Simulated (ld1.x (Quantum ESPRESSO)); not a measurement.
# Pseudopotential generation for praseodymium: PAW, PBE

Do these settings give a usable potential? It is generated, then checked for transferability, scattering, ghosts and hardness.

The numbers are computed with ld1.x (Quantum ESPRESSO) 7.5 (PBE, scalar-relativistic, spin-unpolarised reference atom).

## 1. The atom and the settings

The settings as typed:

| Item | Value |
| --- | --- |
| element | praseodymium (Pr, Z = 59) |
| type | PAW |
| frozen core | [Kr] 4d10 |
| valence charge | 13 |
| reference configuration | 4f3 5s2 5p6 5d0 6s2 6p0 |
| partial waves | 5s (bound): rcut 2.10, rcutus 2.95 bohr; 6s (bound): rcut 2.10, rcutus 2.95 bohr; 5p (bound): rcut 2.30, rcutus 2.80 bohr; 6p (bound, empty): rcut 2.30, rcutus 2.80 bohr; 5d (bound, empty): rcut 2.10, rcutus 2.50 bohr; 5d channel at 3.4 Ry: rcut 2.10, rcutus 2.50 bohr; 4f (bound): rcut 1.15, rcutus 1.35 bohr; 4f channel at 1.8 Ry: rcut 1.15, rcutus 1.35 bohr |
| local potential | all-electron potential smoothed inside 2.95 bohr (lloc = -1) |
| core correction | Bessel-smoothed model core, default radius (core density twice the valence density) |
| augmentation charge | PSQ, radius 0.90 bohr |

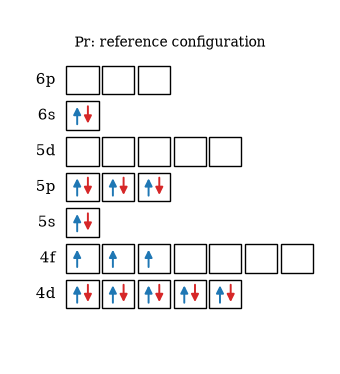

The outer shells as boxes. The arrows follow Hund's rule for the drawing; the calculation itself is spin-unpolarised.

An earlier all-electron run gives the scale for the radii.

All-electron outer shells of the reference configuration (PBE, scalar-relativistic, ld1.x):

| shell | level (eV) | outermost node (bohr) | outermost maximum (bohr) |
| --- | --- | --- | --- |
| 4p | -215.23 | 0.32 | 0.60 |
| 4d | -110.50 | 0.30 | 0.64 |
| 5s | -39.03 | 0.74 | 1.35 |
| 5p | -21.47 | 0.79 | 1.53 |
| 6s | -3.46 | 1.81 | 3.85 |
| 5d | -2.02 | 0.91 | 2.28 |
| 4f | -1.25 | – | 0.69 |
| 6p | -1.24 | 2.18 | 5.13 |

## 2. The generation run

Pr.in reads:

```
 &input
   title='Pr', zed=59., rel=1, dft='PBE', iswitch=3,
   config='[Xe] 4f3 5d0 6s2 6p0',
   nld=4, rlderiv=3.20, eminld=-5.0, emaxld=5.0, deld=0.02
 /
 &inputp
   pseudotype=3, lpaw=.true., tm=.true., lloc=-1, rcloc=2.95,
   nlcc=.true., new_core_ps=.true.,
   which_augfun='PSQ', rmatch_augfun=0.90,
   file_pseudopw='Pr.UPF', file_wfcaegen='ae.wfc', file_wfcncgen='nc.wfc', file_beta='beta', file_chi='chi', file_wfcusgen='us.wfc'
 /
8
5S  1  0   2.00   0.00  2.10  2.95  0.0
6S  2  0   2.00   0.00  2.10  2.95  0.0
5P  2  1   6.00   0.00  2.30  2.80  0.0
6P  3  1   0.00   0.00  2.30  2.80  0.0
5D  3  2   0.00   0.00  2.10  2.50  0.0
5D  3  2   0.00   3.40  2.10  2.50  0.0
4F  4  3   3.00   0.00  1.15  1.35  0.0
4F  4  3   0.00   1.80  1.15  1.35  0.0
 &test
   configts(1)='4f3 5s2 5p6 5d0 6s2 6p0'
 /
```

Started as:

```console
$ ld1.x < Pr.in > Pr.out
```

The output, Pr.out (without the banner and most projector matrices):

```text
     Program LD1 v.7.5
     --------------------------- All-electron run ----------------------------

     Pr
     scalar relativistic calculation

     atomic number is 59.00
     dft =PBE   lsd =0 sic =0 latt =0  beta=0.20 tr2=1.0E-14
     Exchange-correlation= PBE
                           (   1   4   3   4   0   0   0)
     mesh =1255 r(mesh) =  99.23220 a.u. xmin = -7.00 dx = 0.01250
     1 Ry =  13.60569312 eV, c = 137.03599908

     n l     nl                  e(Ry)          e(Ha)          e(eV)
     1 0     1S 1( 2.00)     -3073.5350     -1536.7675    -41817.5742
     2 0     2S 1( 2.00)      -494.4535      -247.2267     -6727.3822
     2 1     2P 1( 6.00)      -442.4011      -221.2006     -6019.1736
     3 0     3S 1( 2.00)      -106.6744       -53.3372     -1451.3792
     3 1     3P 1( 6.00)       -90.1906       -45.0953     -1227.1060
     4 0     4S 1( 2.00)       -21.2035       -10.6018      -288.4886
     4 1     4P 1( 6.00)       -15.8194        -7.9097      -215.2338
     3 2     3D 1(10.00)       -67.0594       -33.5297      -912.3895
     5 0     5S 1( 2.00)        -2.8684        -1.4342       -39.0260
     5 1     5P 1( 6.00)        -1.5782        -0.7891       -21.4720
     4 2     4D 1(10.00)        -8.1219        -4.0610      -110.5042
     4 3     4F 1( 3.00)        -0.0919        -0.0459        -1.2501
     5 2     5D 1( 0.00)        -0.1487        -0.0743        -2.0230
     6 0     6S 1( 2.00)        -0.2544        -0.1272        -3.4616
     6 1     6P 1( 0.00)        -0.0915        -0.0457        -1.2446

     final scf error:  9.3E-15 reached in  35 iterations

     Etot =  -18474.668431 Ry,   -9237.334216 Ha, -251360.669226 eV

     Ekin =   19622.613744 Ry,    9811.306872 Ha,  266979.260866 eV
     Encl =  -44822.601616 Ry,  -22411.300808 Ha, -609842.562557 eV
     Eh   =    7156.830563 Ry,    3578.415282 Ha,   97373.640376 eV
     Exc  =    -431.511122 Ry,    -215.755561 Ha,   -5871.007909 eV

     normalization and overlap integrals

     s(1S/1S) =  1.000000  <r> =   0.0241  <r2> =    0.0008  r(max) =   0.0153
     s(2S/2S) =  1.000000  <r> =   0.1031  <r2> =    0.0125  r(max) =   0.0872
     s(2P/2P) =  1.000000  <r> =   0.0905  <r2> =    0.0100  r(max) =   0.0705
     s(3S/3S) =  1.000000  <r> =   0.2723  <r2> =    0.0847  r(max) =   0.2491
     s(3P/3P) =  1.000000  <r> =   0.2704  <r2> =    0.0848  r(max) =   0.2429
     s(4S/4S) =  1.000000  <r> =   0.6225  <r2> =    0.4371  r(max) =   0.5755
     s(4P/4P) =  1.000000  <r> =   0.6594  <r2> =    0.4944  r(max) =   0.6050
     s(3D/3D) =  1.000000  <r> =   0.2475  <r2> =    0.0722  r(max) =   0.2014
     s(5S/5S) =  1.000000  <r> =   1.5077  <r2> =    2.5567  r(max) =   1.3464
     s(5P/5P) =  1.000000  <r> =   1.7670  <r2> =    3.5489  r(max) =   1.5257
     s(4D/4D) =  1.000000  <r> =   0.7272  <r2> =    0.6138  r(max) =   0.6360
     s(4F/4F) =  1.000001  <r> =   1.2101  <r2> =    2.1622  r(max) =   0.6942
     s(5D/5D) =  1.000000  <r> =   3.3279  <r2> =   13.7383  r(max) =   2.2761
     s(6S/6S) =  1.000000  <r> =   4.4989  <r2> =   22.9516  r(max) =   3.8476
     s(6P/6P) =  1.000000  <r> =   6.1811  <r2> =   43.8095  r(max) =   5.1293

     ------------------------ End of All-electron run ------------------------

     --------------------- Generating PAW atomic setup --------------------

      Generating local potential from pseudized AE potential:
      Matching radius rcloc =   2.9500

      Local pseudo, rcloc= 2.923 Estimated cut-off energy=     2.92 Ry

      Computing core charge for nlcc:

       r > 1.04 : true rho core
      Core charge pseudized with two Bessel functions
      Integrated core pseudo-charge :  22.87
      Wfc-us  5S rcutus= 2.923  Estimated cut-off energy=     6.77 Ry
      Wfc-us  6S rcutus= 2.923  Estimated cut-off energy=    13.80 Ry
      Wfc-us  5P rcutus= 2.780  Estimated cut-off energy=    11.05 Ry
      Wfc-us  6P rcutus= 2.780  Estimated cut-off energy=    20.36 Ry
      Wfc-us  5D rcutus= 2.515  Estimated cut-off energy=    17.68 Ry
      Wfc-us  5D rcutus= 2.515  Estimated cut-off energy=    33.30 Ry
      Wfc-us  4F rcutus= 1.346  Estimated cut-off energy=    86.43 Ry
      Wfc-us  4F rcutus= 1.346  Estimated cut-off energy=   118.54 Ry

     Required augmentation: PSQ   radius:    0.900000

     Q pseudized with Bessel functions
     Expected ecutrho=     677.8884 due to l1=  3   l2=  3

     Estimated PAW energy = -507.901502 Ryd

     The PAW screened D coefficients
    -0.13155     1.34705     0.00000     0.00000     0.00000     0.00000
     0.00000     0.00000
     1.34705     0.89704     0.00000     0.00000     0.00000     0.00000
     0.00000     0.00000
     0.00000     0.00000    -0.57162     0.07615     0.00000     0.00000
     0.00000     0.00000
     0.00000     0.00000     0.07615    -0.04354     0.00000     0.00000
     0.00000     0.00000
     0.00000     0.00000     0.00000     0.00000    -0.11538    -0.17063
     0.00000     0.00000
     0.00000     0.00000     0.00000     0.00000    -0.17063    -1.02255
     0.00000     0.00000
     0.00000     0.00000     0.00000     0.00000     0.00000     0.00000
    -4.95813    -2.56333
     0.00000     0.00000     0.00000     0.00000     0.00000     0.00000
    -2.56333    -1.69749

     The PAW descreened D coefficients (US)
    -0.32696    -0.57197     0.00000     0.00000     0.00000     0.00000
     0.00000     0.00000
    -0.57197    -1.19273     0.00000     0.00000     0.00000     0.00000
     0.00000     0.00000
     0.00000     0.00000    -0.17593    -0.39851     0.00000     0.00000
     0.00000     0.00000
     0.00000     0.00000    -0.39851    -0.44861     0.00000     0.00000
     0.00000     0.00000
     0.00000     0.00000     0.00000     0.00000    -0.10722    -0.39939
     0.00000     0.00000
     0.00000     0.00000     0.00000     0.00000    -0.39939    -2.14197
     0.00000     0.00000
     0.00000     0.00000     0.00000     0.00000     0.00000     0.00000
    -3.05001    -1.23752
     0.00000     0.00000     0.00000     0.00000     0.00000     0.00000
    -1.23752    -0.76519

     ------------------- End of pseudopotential generation -------------------

     [... the all-electron block is printed once more ...]


     Computing logarithmic derivative in   3.20988
     Computing logarithmic derivative in   3.20988
     Computing the partial wave expansion
     R is outside the sphere for l=    0 j= 0.00
     R is outside the sphere for l=    0 j= 0.00
     R is outside the sphere for l=    1 j= 0.00
     R is outside the sphere for l=    1 j= 0.00
     R is outside the sphere for l=    2 j= 0.00
     R is outside the sphere for l=    2 j= 0.00
     R is outside the sphere for l=    3 j= 0.00
     R is outside the sphere for l=    3 j= 0.00

     ---------------------- Testing the pseudopotential ----------------------

     Pr
     scalar relativistic calculation

     atomic number is 59.00   valence charge is 13.00
     dft = SLA  PW   PBX  PBC   lsd =0 sic =0 latt =0  beta=0.20 tr2=1.0E-14
     mesh =1255 r(mesh) =  99.23220 xmin = -7.00 dx = 0.01250

     n l     nl             e AE (Ry)        e PS (Ry)    De AE-PS (Ry)
     4 3     4F   1( 3.00)       -0.09188       -0.09202        0.00013
     1 0     5S   1( 2.00)       -2.86836       -2.86847        0.00011
     2 1     5P   1( 6.00)       -1.57816       -1.57827        0.00010
     3 2     5D   1( 0.00)       -0.14869       -0.14876        0.00007
     2 0     6S   1( 2.00)       -0.25442       -0.25447        0.00005
     3 1     6P   1( 0.00)       -0.09148       -0.09152        0.00004

     eps = 2.5E-16  iter =  9

     Etot =  -18474.668431 Ry,   -9237.334216 Ha, -251360.669226 eV
     Etotps =  -507.901510 Ry,    -253.950755 Ha,   -6910.352083 eV

     Ekin =     180.958464 Ry,      90.479232 Ha,    2462.065336 eV
     Encl =    -339.245316 Ry,    -169.622658 Ha,   -4615.667659 eV
     Ehrt =      81.896267 Ry,      40.948133 Ha,    1114.255476 eV
     Ecxc =    -431.510926 Ry,    -215.755463 Ha,   -5871.005236 eV
     (Ecc =     -68.669792 Ry,     -34.334896 Ha,    -934.300119 eV)

     ---------------------- End of pseudopotential test ----------------------
```

It took 2 s on 1 thread of Neoverse-V1, shared host. This counts the later configuration tests of the new file too.

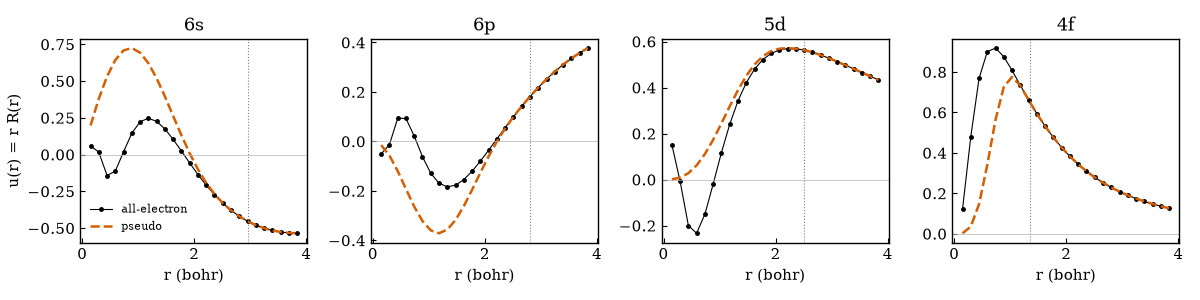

Bound waves of the atom and their pseudo partners (6s, 6p, 5d, 4f), with the matching radii dotted. The curves join 26 sampled radii, too few to resolve the innermost nodes.

## 3. Transferability test

Pr.test.in reads:

```
 &input
   title='Pr', zed=59., rel=1, dft='PBE', iswitch=2,
   config='[Xe] 4f3 5d0 6s2 6p0'
 /
 &test
   file_pseudo='Pr.UPF', nconf=8,
   configts(1)='4f3 5s2 5p6 5d0 6s2 6p0',
   configts(2)='4f3 5s2 5p6 5d0 6s1 6p0',
   configts(3)='4f3 5s2 5p6 5d0 6s0 6p0',
   configts(4)='4f2 5s2 5p6 5d0 6s0 6p0',
   configts(5)='4f1 5s2 5p6 5d0 6s0 6p0',
   configts(6)='4f2 5s2 5p6 5d0 6s2 6p0',
   configts(7)='4f2 5s2 5p6 5d1 6s1 6p0',
   configts(8)='4f4 5s2 5p6 5d0 6s0 6p0'
 /
```

Started as:

```console
$ ld1.x < Pr.test.in > Pr.test.out
```

Pr.test.out, the pseudopotential blocks:

```text
     ---------------------- Testing the pseudopotential ----------------------

     Pr
     scalar relativistic calculation

     atomic number is 59.00   valence charge is 13.00
     dft =SLA  PW   PBX  PBC   lsd =0 sic =0 latt =0  beta=0.20 tr2=1.0E-14
     mesh =1255 r(mesh) =  99.23220 xmin = -7.00 dx = 0.01250

     n l     nl             e AE (Ry)        e PS (Ry)    De AE-PS (Ry)
     4 3     4F   1( 3.00)       -0.09188       -0.09202        0.00013
     1 0     5S   1( 2.00)       -2.86836       -2.86847        0.00011
     2 1     5P   1( 6.00)       -1.57816       -1.57827        0.00010
     3 2     5D   1( 0.00)       -0.14869       -0.14876        0.00007
     2 0     6S   1( 2.00)       -0.25442       -0.25447        0.00005
     3 1     6P   1( 0.00)       -0.09148       -0.09152        0.00004

     eps = 6.6E-16  iter =  9

     Etot =  -18474.668431 Ry,   -9237.334216 Ha, -251360.669226 eV
     Etotps =  -507.901510 Ry,    -253.950755 Ha,   -6910.352083 eV

     Ekin =     180.958465 Ry,      90.479232 Ha,    2462.065336 eV
     Encl =    -339.245316 Ry,    -169.622658 Ha,   -4615.667659 eV
     Ehrt =      81.896267 Ry,      40.948133 Ha,    1114.255476 eV
     Ecxc =    -431.510926 Ry,    -215.755463 Ha,   -5871.005236 eV
     (Ecc =     -68.669792 Ry,     -34.334896 Ha,    -934.300119 eV)

     ---------------------- End of pseudopotential test ----------------------

     ---------------------- Testing the pseudopotential ----------------------

     Pr
     scalar relativistic calculation

     atomic number is 59.00   valence charge is 13.00
     dft =SLA  PW   PBX  PBC   lsd =0 sic =0 latt =0  beta=0.20 tr2=1.0E-14
     mesh =1255 r(mesh) =  99.23220 xmin = -7.00 dx = 0.01250

     n l     nl             e AE (Ry)        e PS (Ry)    De AE-PS (Ry)
     4 3     4F   1( 3.00)       -0.51664       -0.51625       -0.00039
     1 0     5S   1( 2.00)       -3.29890       -3.29894        0.00004
     2 1     5P   1( 6.00)       -2.00786       -2.00790        0.00004
     3 2     5D   1( 0.00)       -0.53977       -0.53982        0.00005
     2 0     6S   1( 1.00)       -0.59394       -0.59397        0.00002
     3 1     6P   1( 0.00)       -0.38207       -0.38215        0.00008

     eps = 3.6E-15  iter = 10

     Etot =  -18474.247966 Ry,   -9237.123983 Ha, -251354.948500 eV
     Etotps =  -507.480850 Ry,    -253.740425 Ha,   -6904.628706 eV
     dEtot_ae =       0.420466 Ry
     dEtot_ps =       0.420660 Ry,   Delta E=      -0.000195 Ry

     Ekin =     180.709182 Ry,      90.354591 Ha,    2458.673678 eV
     Encl =    -333.524794 Ry,    -166.762397 Ha,   -4537.836001 eV
     Ehrt =      76.593429 Ry,      38.296714 Ha,    1042.106686 eV
     Ecxc =    -431.258666 Ry,    -215.629333 Ha,   -5867.573069 eV
     (Ecc =     -68.669792 Ry,     -34.334896 Ha,    -934.300119 eV)

     ---------------------- End of pseudopotential test ----------------------

     ---------------------- Testing the pseudopotential ----------------------

     Pr
     scalar relativistic calculation

     atomic number is 59.00   valence charge is 13.00
     dft =SLA  PW   PBX  PBC   lsd =0 sic =0 latt =0  beta=0.20 tr2=1.0E-14
     mesh =1255 r(mesh) =  99.23220 xmin = -7.00 dx = 0.01250

     n l     nl             e AE (Ry)        e PS (Ry)    De AE-PS (Ry)
     4 3     4F   1( 3.00)       -1.01718       -1.01599       -0.00119
     1 0     5S   1( 2.00)       -3.80489       -3.80477       -0.00012
     2 1     5P   1( 6.00)       -2.50940       -2.50933       -0.00007
     3 2     5D   1( 0.00)       -0.99255       -0.99255        0.00001
     2 0     6S   1( 0.00)       -0.96939       -0.96935       -0.00004
     3 1     6P   1( 0.00)       -0.69991       -0.70065        0.00074

     eps = 5.6E-15  iter = 10

     Etot =  -18473.466989 Ry,   -9236.733495 Ha, -251344.322773 eV
     Etotps =  -506.699631 Ry,    -253.349815 Ha,   -6893.999685 eV
     dEtot_ae =       1.201442 Ry
     dEtot_ps =       1.201879 Ry,   Delta E=      -0.000437 Ry

     Ekin =     180.108705 Ry,      90.054353 Ha,    2450.503769 eV
     Encl =    -326.622544 Ry,    -163.311272 Ha,   -4443.926095 eV
     Ehrt =      70.806696 Ry,      35.403348 Ha,     963.374173 eV
     Ecxc =    -430.992488 Ry,    -215.496244 Ha,   -5863.951532 eV
     (Ecc =     -68.669792 Ry,     -34.334896 Ha,    -934.300119 eV)

     ---------------------- End of pseudopotential test ----------------------
```

5 tests gave no usable energy difference (4f2 5s2 5p6 5d0 6s0 6p0; 4f1 5s2 5p6 5d0 6s0 6p0; 4f2 5s2 5p6 5d0 6s2 6p0; 4f2 5s2 5p6 5d1 6s1 6p0; others); the test run stopped with "negative rho".

Excitation and ionisation energies from 4f3 5s2 5p6 5d0 6s2 6p0, with the error of the potential.

| valence configuration | charge | ΔE all-electron (eV) | error AE − PS (meV) |
| --- | --- | --- | --- |
| 4f3 5s2 5p6 5d0 6s1 6p0 | +1 | 5.721 | -2.7 |
| 4f3 5s2 5p6 5d0 6s0 6p0 | +2 | 16.346 | -5.9 |

## 4. Does it scatter like the atom?

Taken from the files of the generation run. The phase is arctan(r·u′/u) with u = r·R, unwrapped, with energies in Ry. A pole is an energy at which the radial function vanishes at the test radius. The pseudo phase is shifted by a multiple of π to meet the all-electron one at the reference energy. Levels narrower than the energy grid can be missing from the poles. Left out: s, where the overlap operator is not positive , so their phases aren't trusted. The last column is the largest difference on the grid between −1 and +1 Ry.

| channel | radius (bohr) | reference (Ry) | poles AE | poles PS | window around the reference with phases within 0.05 rad (Ry) | largest difference near zero (rad) |
| --- | --- | --- | --- | --- | --- | --- |
| p | 3.21 | -0.09 | -1.43, 3.29 | -1.43, 1.89 | below 0.6 | 0.276 |
| d | 3.21 | -0.15 | 0.54 | 0.54 | the whole range | 0.001 |
| f | 3.21 | -0.09 | -0.04, 2.97 | -0.04, 2.98 | below 4.6 | 0.001 |

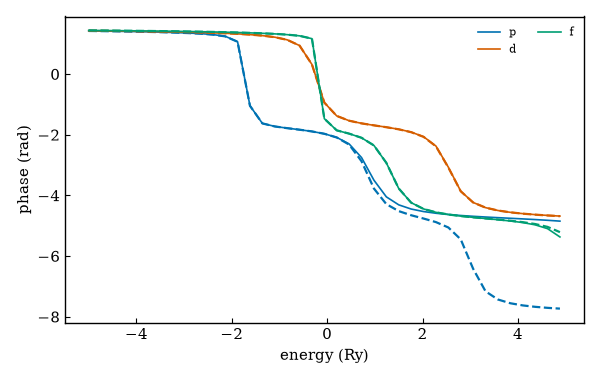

All-electron (solid) and pseudo (dashed) phases against energy.

## 5. Cutoff and ghost test in a Bessel basis

A separate test, outside the generator: the pseudo-atom's Hamiltonian at the reference potential is diagonalised in spherical Bessel functions j_l(qr) that vanish at 20 bohr, with q² up to the cutoff.

No cutoffs are read. The overlap operator is not positive in s (lowest eigenvalue -0.032), so the test is not defined there. The ghost test is not conclusive.

## 6. Outcome

| quantity | value |
| --- | --- |
| cutoffs | not determined |
| bound ghosts | not determined |
| largest test error (AE − PS) | -5.9 meV, for 4f3 5s2 5p6 5d0 6s0 6p0 (5 tests unsolved) |
| largest phase difference near zero energy, channels read | 0.276 rad |
| lowest eigenvalue of the overlap (Bessel basis) | -0.032 (s) |
| density cutoff estimated by the generator | 678 Ry |

What this shows: The overlap operator is not positive definite in s, so a plane-wave run would break down once the basis is large enough. The worst unpolarised test, 4f3 5s2 5p6 5d0 6s0 6p0, is off by 5.9 meV on 16.3 eV; by total energies transferability rates as good where solved. The test run broke off, so later configurations gave nothing; the verdict rests on few tests. No cutoffs are read. Ghosts could not be judged. Of the channels read, p scatters worst near zero energy, by up to 0.28 rad. In the p channel the atom's pole at 3.29 Ry sits lower, at 1.89 Ry, in the pseudo curve. All of this concerns the isolated atom, not yet a solid.
